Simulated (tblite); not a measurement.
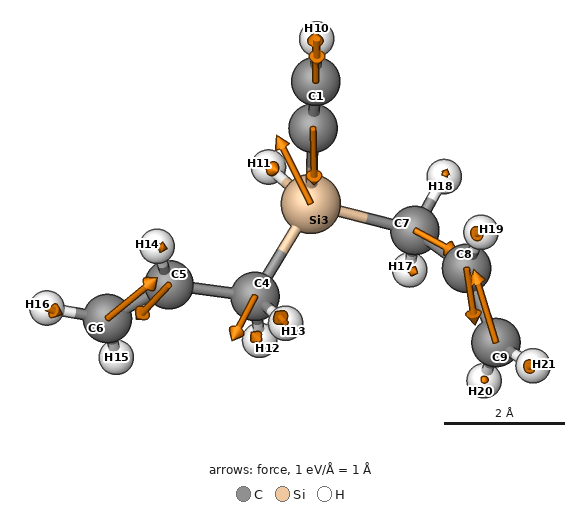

Starting geometry of C8H12Si with the computed forces as orange arrows. Style: ball-and-stick. Shown at a tilt.

Computed with GFN2-xTB geometry optimisation, gas phase in tblite 0.8.0. 

What follows when this structure is relaxed?

It isn't relaxed: the largest force vector, on a C atom, is 1.41 eV/Å. The final displacements have little in common with the starting forces (cosine between the two patterns 0.11). An H atom moves most after the best rigid fit: 0.29 Å. Largest moves by element: H 0.29 Å, C 0.22 Å, Si 0.09 Å. Some distances before and after: C–Si 1.891 → 1.854 Å, C–Si 1.888 → 1.918 Å, C–C 1.515 → 1.487 Å, H–Si 1.498 → 1.471 Å. Among the angles between lasting bonds that change: Si–C–C 116.0° → 111.2°, Si–C–C 114.8° → 111.4°, C–Si–H 108.4° → 111.4°. After 83 geometry steps the energy has fallen by 15.5 kJ/mol.

The GFN2-xTB geometry optimisation behind this (21 atoms in its input) took 1.1 s of wall time on one thread of Arm Neoverse N1, with a peak memory of 0.18 GiB. The host was shared, so the time is rough.
